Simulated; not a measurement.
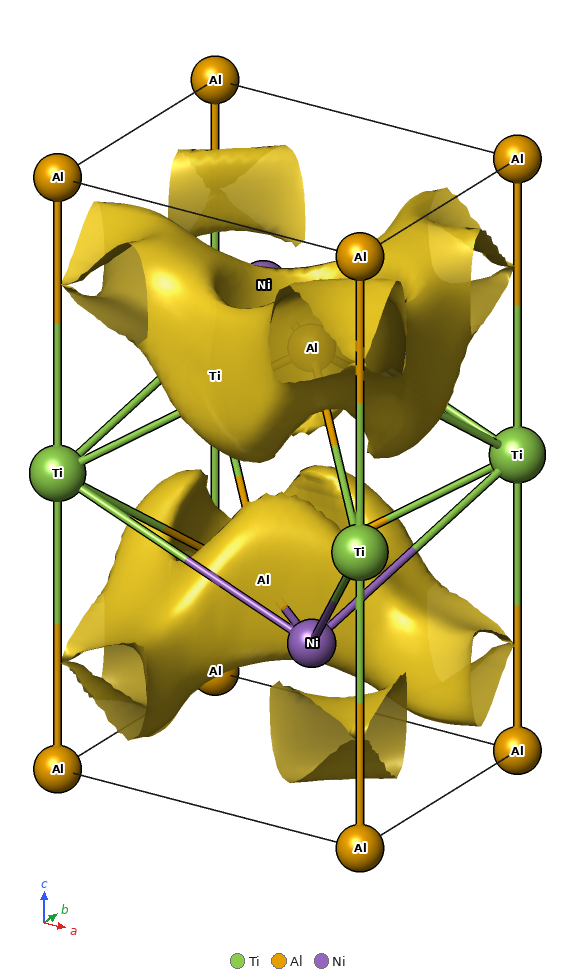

The picture shows: TiAl$_{3}$Ni$_{2}$. Isosurface of the ELF at 0.55 (yellow), seen slightly off an axis. Core shells and regions of very low density are left out. Sticks mark near contacts.

Space group P-3m1; a structure generated by program, which may or may not match a known phase; computed without spin polarisation.

The calculation used DFT PBE, scalar-relativistic, plane waves, PAW.

### Where are the electrons localised?

The surface consists of sheets that run through the cell in two directions, counted in one cell of 6 atoms. Regions shared between cells count once.

Values along some short contacts:
Al–Ni (2.42 Å): the ELF peaks at about 0.65 between the atoms. Ti–Al (2.71 Å): the ELF is about 0.30 at the midpoint.

The PBE cell relaxation behind this (6 atoms in its input) took 77 s (wall time) on one thread of Intel Xeon Platinum 8488C (Sapphire Rapids), with a peak memory of 0.63 GiB. The host was shared with other jobs. The program was a development build.
